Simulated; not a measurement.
# SO3: geometry relaxation

The run: geometry relaxation of SO3. Method and program: B3LYP/def2-SVP, RKS.

Figures and captions count atoms from 1; the log counts them from 0 in places.

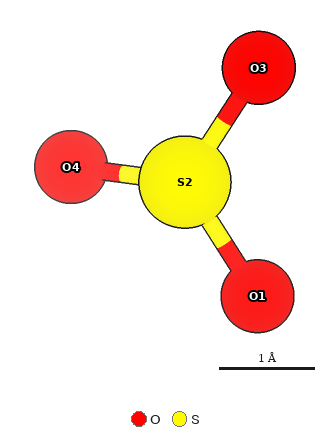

The structure as given in the input (ball-and-stick view, seen at a tilt; atoms are numbered from 1 in the order of the input).

Input file
```yaml
crystal:
  periodic: [false, false, false]
  atoms:
    - {symbol: O, position_ang: [-0.452120, -1.793850, 0.534600]}
    - {symbol: S, position_ang: [0.514500, -0.855220, 0.007850]}
    - {symbol: O, position_ang: [1.622110, -0.542800, 0.884460]}
    - {symbol: O, position_ang: [0.853150, -1.026290, -1.388190]}
basis:
  gaussian: {orbitals: def2-SVP}
hamiltonian: {xc: {name: B3LYP}}
relax: {}
```

Command:
```bash
dft run job.yaml --threads 8 --pin off --max-ram 17400MiB --events-out events.jsonl --progress --plain --runs-dir runs
```

Log
```
The last accepted step is kept in runs//last_step.txt (removed where the run ends without a failure and the disk answers)
Functional definition: B3LYP
  name "B3LYP"
  parameter a0 = 0.2
  parameter ax = 0.72
  parameter ac = 0.81
  exchange = (1 - a0 - ax)*slater_x + ax*b88_x + a0*exact_x
  correlation = (1 - ac)*vwn_rpa_c + ac*lyp_c
590 factors; integrals over basis functions are off by at most 3.1e-4 eV
mean field evaluation 1: about -16952.4445 eV, gradient 8.2e1 eV
mean field evaluation 2: about -16924.5281 eV, gradient 1.5e2 eV
mean field evaluation 4: about -16964.5788 eV, gradient 3.0e0 eV
mean field evaluation 8: about -16964.6298 eV, gradient 3.1e-1 eV
mean field evaluation 16: about -16964.6300 eV, gradient 1.5e-5 eV
mean field -16964.62997943 eV, -623.4386527049 hartree, gradient 1.3e-5 eV, S^2 0.000000; 0 other end points of the search recorded, 0 dependent functions left out
the calculation of the forces begins
reference -16964.63009668 eV, -623.4386570137 hartree; 20, 20 occupied and 40, 40 virtual orbitals, 590 factors
relax step   1: F+E_penalty+E_count = -16964.62997943 eV  Δ(F+E_penalty+E_count) = +0.000e0 eV  max|allowed force component| = 3.737e0 eV/Å  Δτ_max = 0.0000 Å  (30 SCF iters, accepted)
these checks for a lower state are left out or cut short: starts, cluster_reference, orbital_swaps, neighbouring_geometries, increment
590 factors; integrals over basis functions are off by at most 3.1e-4 eV
mean field -16965.26784755 eV, -623.4620939259 hartree, gradient 1.5e-5 eV, S^2 0.000000; 0 other end points of the search recorded, 0 dependent functions left out
the calculation of the forces begins
reference -16965.26796420 eV, -623.4620982126 hartree; 20, 20 occupied and 40, 40 virtual orbitals, 590 factors
relax step   2: F+E_penalty+E_count = -16965.26784755 eV  Δ(F+E_penalty+E_count) = -6.379e-1 eV  max|allowed force component| = 1.873e0 eV/Å  Δτ_max = 0.1289 Å  (33 SCF iters, accepted)
these checks for a lower state are left out or cut short: starts, cluster_reference, orbital_swaps, neighbouring_geometries, increment
590 factors; integrals over basis functions are off by at most 3.4e-4 eV
mean field evaluation 32: about -16965.4154 eV, gradient 1.1e-4 eV
mean field -16965.41543220 eV, -623.4675175618 hartree, gradient 1.5e-5 eV, S^2 0.000000; 0 other end points of the search recorded, 0 dependent functions left out
the calculation of the forces begins
reference -16965.41554855 eV, -623.4675218375 hartree; 20, 20 occupied and 40, 40 virtual orbitals, 590 factors
relax step   3: F+E_penalty+E_count = -16965.41543220 eV  Δ(F+E_penalty+E_count) = -1.476e-1 eV  max|allowed force component| = 5.605e-1 eV/Å  Δτ_max = 0.1042 Å  (34 SCF iters, accepted)
these checks for a lower state are left out or cut short: starts, cluster_reference, orbital_swaps, neighbouring_geometries, increment
590 factors; integrals over basis functions are off by at most 3.3e-4 eV
mean field -16965.42278100 eV, -623.4677876251 hartree, gradient 1.5e-5 eV, S^2 0.000000; 0 other end points of the search recorded, 0 dependent functions left out
the calculation of the forces begins
reference -16965.42289776 eV, -623.4677919161 hartree; 20, 20 occupied and 40, 40 virtual orbitals, 590 factors
relax step   4: F+E_penalty+E_count = -16965.42278100 eV  Δ(F+E_penalty+E_count) = -7.349e-3 eV  max|allowed force component| = 9.596e-3 eV/Å  Δτ_max = 0.0086 Å  (29 SCF iters, accepted)
```

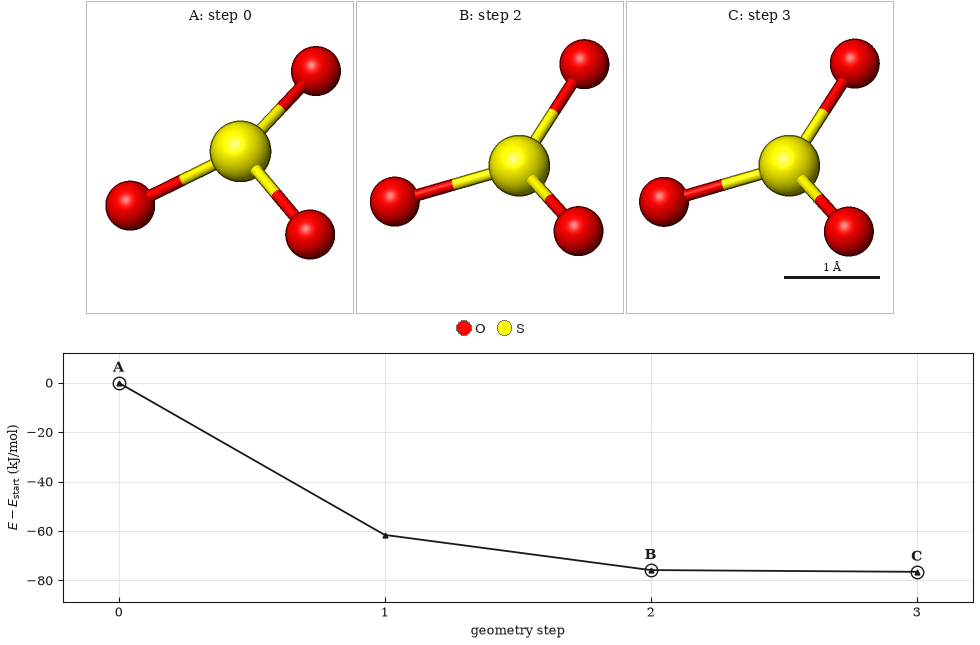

Frames of the relaxation (ball-and-stick view, seen at a tilt) above the curves, on which the letters mark them (the first geometry is step 0 here and step 1 in the log).

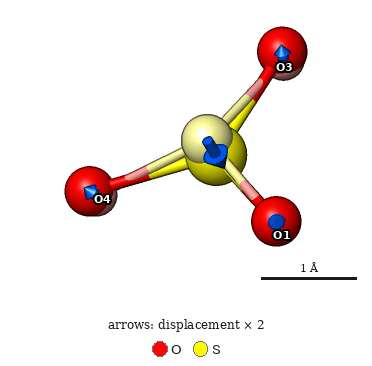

Start (faint) and end (solid) with the displacements as blue arrows, magnified 2 times (ball-and-stick view, seen at a tilt). The two geometries are laid on each other by the best rigid fit. The largest move after the best rigid fit is that of S2, 0.23 Å. By element the largest moves are S 0.23 Å, O 0.09 Å. Distances before and after: O1–S2 1.447 → 1.451 Å. Among the angles that change: O1–S2–O3 115.5° → 120.0°. After 3 geometry steps the energy has fallen by 76.5 kJ/mol. The largest force component goes from 3.7 to 0.0096 eV/Å. (Atoms are counted from 1 in the order of the input.)

```
590 factors; integrals over basis functions are off by at most 3.3e-4 eV
mean field -16965.42278100 eV, -623.4677876251 hartree, gradient 1.5e-5 eV, S^2 0.000000; 1 other end points of the search recorded, 0 dependent functions left out
the calculation of the forces begins
reference -16965.42289776 eV, -623.4677919161 hartree; 20, 20 occupied and 40, 40 virtual orbitals, 590 factors
Total energy: -16965.42289776 eV, -623.4677919161 hartree
Atom 0 at    -0.522626    -1.745659     0.548200 Å, force    -0.007901    -0.004529     0.003624 eV/Å
Atom 1 at     0.634397    -1.054520     0.009681 Å, force     0.000264    -0.000414    -0.000081 eV/Å
Atom 2 at     1.607840    -0.460691     0.907546 Å, force     0.006495     0.004154     0.006053 eV/Å
Atom 3 at     0.818030    -0.957290    -1.426708 Å, force     0.001142     0.000790    -0.009596 eV/Å
Dipole moment:    -0.000015     0.000024     0.000003 e Å
```

Trajectory as extended XYZ (Å, eV, eV/Å), 4 frames, from step=1 to step=4
```
4
Properties=species:S:1:pos:R:3:forces:R:3 step=1 energy=-16964.62998
O    -0.4521   -1.7938    0.5346   -1.9699   0.5165   0.5566
S     0.5145   -0.8552    0.0078    2.2480  -3.7367   0.0338
O     1.6221   -0.5428    0.8845    0.2776   1.8720   0.9357
O     0.8531   -1.0263   -1.3882   -0.5557   1.3482  -1.5261
4
Properties=species:S:1:pos:R:3:forces:R:3 step=2 energy=-16965.26785
O    -0.5105   -1.7787    0.5511    0.0926   0.9038  -0.2237
S     0.5809   -0.9656    0.0089    1.1266  -1.8726   0.0170
O     1.6304   -0.4874    0.9122   -0.7693   0.3839  -0.3691
O     0.8368   -0.9864   -1.4335   -0.4499   0.5848   0.5758
4
Properties=species:S:1:pos:R:3:forces:R:3 step=3 energy=-16965.41543
O    -0.5159   -1.7414    0.5450   -0.4500  -0.2722   0.2102
S     0.6346   -1.0549    0.0097   -0.0045   0.0075  -0.0001
O     1.6020   -0.4641    0.9022    0.3814   0.2292   0.3504
O     0.8169   -0.9577   -1.4182    0.0732   0.0354  -0.5605
4
Properties=species:S:1:pos:R:3:forces:R:3 step=4 energy=-16965.42278
O    -0.5226   -1.7457    0.5482   -0.0079  -0.0045   0.0036
S     0.6344   -1.0545    0.0097    0.0003  -0.0004  -0.0001
O     1.6078   -0.4607    0.9075    0.0065   0.0042   0.0061
O     0.8180   -0.9573   -1.4267    0.0011   0.0008  -0.0096
```

Results in brief

```json
{"quantity": "outcome", "value": "converged"}
{"quantity": "total energy", "value": "−623.467792 hartree"}
{"quantity": "basis functions", "value": "60"}
{"quantity": "largest force", "value": "0.010 eV/Å"}
{"quantity": "SCF solution under orbital rotations", "value": "stable"}
{"quantity": "dipole moment", "value": "0.00 D"}
{"quantity": "hardware", "value": "8 threads of Arm Neoverse V2, 24 GiB of memory available, shared host"}
{"quantity": "wall time", "value": "1.2 s (CPU time 7.1 s)"}
{"quantity": "peak memory", "value": "0.11 GiB"}
```
